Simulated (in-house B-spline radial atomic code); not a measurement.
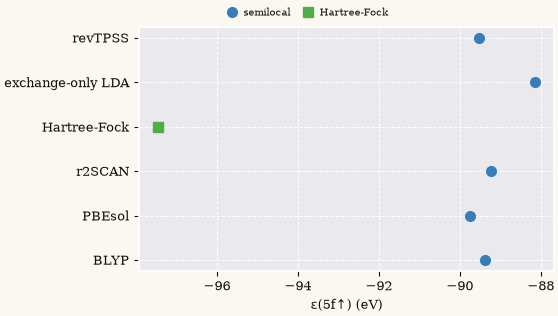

Np⁷⁺ (Z = 93, 86 electrons) in the configuration [Xe] 4f14 5d10 5f1 6s2 6p5 (high spin). All runs are scalar-relativistic, spin-polarised and spherical, computed with an in-house B-spline radial code (spin-free X2C). Hartree-Fock is the average over the configuration. The plot shows the eigenvalue (eV) of the 5f up orbital by 6 methods.

**How much do the methods differ, and in which order?**

The deepest is Hartree-Fock (−97.46) and the shallowest exchange-only LDA (−88.13), a spread of 9.33 eV. In order (eV): Hartree-Fock (−97.46), PBEsol (−89.75), revTPSS (−89.53), BLYP (−89.39), r2SCAN (−89.23), exchange-only LDA (−88.13). On the whole, exact exchange removes self-interaction and deepens occupied levels.

Cost: 6 timed runs behind this took 0.13 to 0.27 s of wall time each (median 0.23 s), on one thread (processor not recorded).
